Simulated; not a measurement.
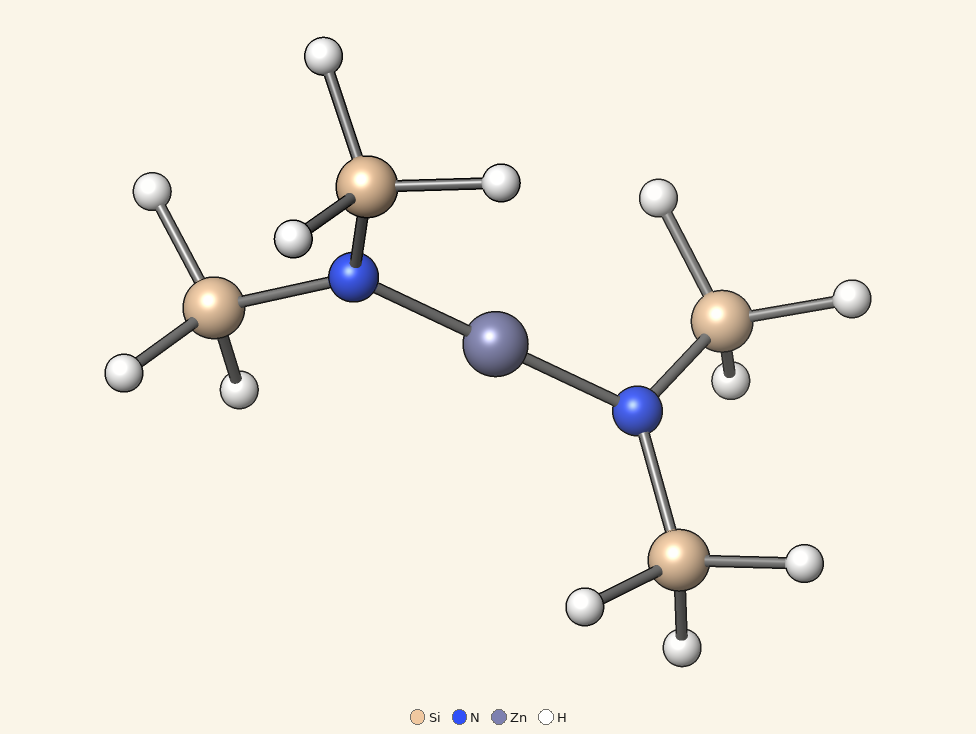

Starting geometry of the run.

Input:

```yaml
crystal:
  periodic: [false, false, false]
  atoms:
    - {symbol: Si, position_ang: [3.012590, 0.371421, 0.196832]}
    - {symbol: N, position_ang: [1.666799, -0.705299, 0.208521]}
    - {symbol: Si, position_ang: [1.803857, -2.411949, 0.406581]}
    - {symbol: Zn, position_ang: [-0.001411, 0.000810, 0.001504]}
    - {symbol: N, position_ang: [-1.669821, 0.706511, -0.204995]}
    - {symbol: Si, position_ang: [-2.335117, 0.769994, -1.793714]}
    - {symbol: Si, position_ang: [-2.490209, 1.269373, 1.202439]}
    - {symbol: H, position_ang: [3.765993, 0.337613, 1.481685]}
    - {symbol: H, position_ang: [3.972876, 0.049316, -0.895619]}
    - {symbol: H, position_ang: [2.505520, 1.757652, -0.013763]}
    - {symbol: H, position_ang: [0.436552, -3.004567, 0.346976]}
    - {symbol: H, position_ang: [2.416509, -2.775297, 1.715245]}
    - {symbol: H, position_ang: [2.633011, -3.031298, -0.665180]}
    - {symbol: H, position_ang: [-1.332549, 0.214534, -2.747335]}
    - {symbol: H, position_ang: [-3.585608, -0.031756, -1.907988]}
    - {symbol: H, position_ang: [-2.656576, 2.164878, -2.206395]}
    - {symbol: H, position_ang: [-1.598982, 1.065313, 2.380724]}
    - {symbol: H, position_ang: [-3.761505, 0.530010, 1.441476]}
    - {symbol: H, position_ang: [-2.823830, 2.718443, 1.109306]}
basis:
  gaussian: {orbitals: "6-31G*"}
magnetization: {spin_polarized: true, initial_magnetization: 0}
hamiltonian: {xc: {name: revPBE}}
md: {timestep: 1 fs, n_steps: 20, ensemble: nvt_langevin, temperature: 1500, initial_velocities: maxwell_boltzmann, friction: 0.01, seed: 521}
```

Command:

```sh
dft run in.yaml --threads 4 --pin off --events-out ev --progress --plain --max-ram 41984MiB --backend cpu
```

Output (its end):

```
mean field -83084.14431465 eV, -3053.2859871077 hartree, gradient 1.8e-5 eV, S^2 0.000000; 1 other end points of the search recorded, 0 dependent functions left out
the calculation of the forces begins
reference -83084.14439433 eV, -3053.2859900359 hartree; 56, 56 occupied and 110, 110 virtual orbitals, 2102 factors
md step    20: t =    20.00 fs  T =   748.1 K  F+E_penalty+E_count = -83084.14431465 eV  E_kin = 1.837335 eV  (33 SCF iters)
Total energy: -83084.14439433 eV, -3053.2859900359 hartree
Atom 0 at     3.039513     0.393254     0.211102 Å, force     1.130748    -4.907444     3.003679 eV/Å
Atom 1 at     1.549600    -0.573678     0.296647 Å, force     3.309328    -2.239129     1.293863 eV/Å
Atom 2 at     1.755944    -2.361028     0.514272 Å, force     0.337961    -0.769292    -0.285860 eV/Å
Atom 3 at    -0.011404    -0.034395    -0.024331 Å, force    -2.060540     0.933544    -0.376069 eV/Å
Atom 4 at    -1.610115     0.666689    -0.242164 Å, force    -0.815481    -0.049274    -0.545601 eV/Å
Atom 5 at    -2.303283     0.783334    -1.831020 Å, force     0.555146    -2.151678    -0.751589 eV/Å
Atom 6 at    -2.394629     1.330385     1.132636 Å, force    -3.097500     3.233513    -3.781692 eV/Å
Atom 7 at     3.765516     1.073824     1.322050 Å, force    -0.356918     0.035853     0.663672 eV/Å
Atom 8 at     4.028322    -0.698836    -0.169019 Å, force     0.105864     0.455117    -0.241123 eV/Å
Atom 9 at     2.800869     1.330463    -0.648919 Å, force    -0.861595     4.100257    -3.964057 eV/Å
Atom 10 at     0.435240    -3.216887     0.424034 Å, force     0.599082     0.923214     0.012744 eV/Å
Atom 11 at     2.374194    -2.842600     1.865222 Å, force    -0.252024     0.509119    -0.691913 eV/Å
Atom 12 at     2.653175    -2.939327    -0.643588 Å, force    -0.525657     0.417394     0.797195 eV/Å
Atom 13 at    -1.226558     0.156922    -2.837204 Å, force    -1.042513     0.287680     0.705241 eV/Å
Atom 14 at    -3.716291     0.152018    -1.979063 Å, force     0.761081     0.175615     0.051583 eV/Å
Atom 15 at    -2.383636     2.141303    -2.197709 Å, force    -0.320592     1.915135    -0.643104 eV/Å
Atom 16 at    -1.798638     0.941062     2.206248 Å, force     2.530797    -2.292191     5.053780 eV/Å
Atom 17 at    -3.887622     1.016878     1.071791 Å, force     0.332576     0.109224     0.174603 eV/Å
Atom 18 at    -2.204950     2.876350     1.346244 Å, force    -0.329761    -0.686657    -0.475351 eV/Å
Dipole moment:     0.027235     0.022836    -0.000168 e Å
```

The calculation finished and met its thresholds.

Timing: the run behind this (19 atoms in its input) needed 1.8 min on 4 threads of AMD EPYC 7R13. The host was shared, and the program was a development build.
